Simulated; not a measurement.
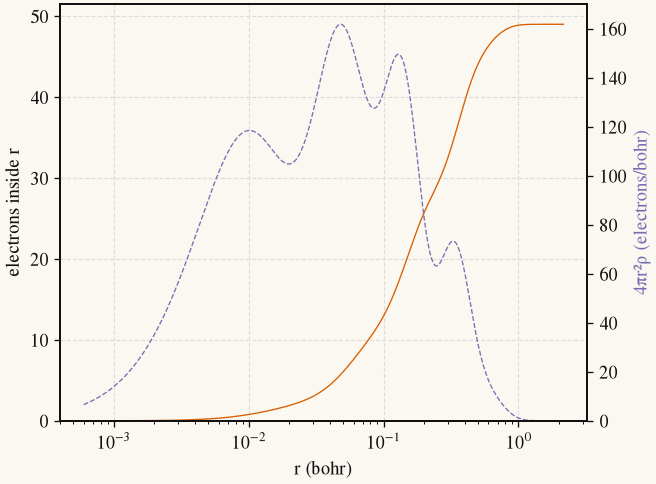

Po³⁵⁺ (Z = 84, 49 electrons) in the configuration [Kr] 4d10 5s2 5p1. Computed with the in-house radial solver: scalar-relativistic Kohn-Sham, r2SCAN, spin-unpolarised, spherical densities, finite nucleus.

The plot shows the number of electrons inside radius r (solid) and the radial density 4πr²ρ (dashed).

> Read the plot.

The count levels off at 49 electrons. Half of them lie within 0.186 bohr, 90 % within 0.502 bohr and 99 % within 0.841 bohr. The radial density has minima at 0.0199, 0.0852 and 0.247 bohr, where the count stands at 1.9, 11.0 and 29.0; these part the shells that the density resolves.

Timing: the run behind this took 0.1 s (wall time) on one thread (processor not recorded).
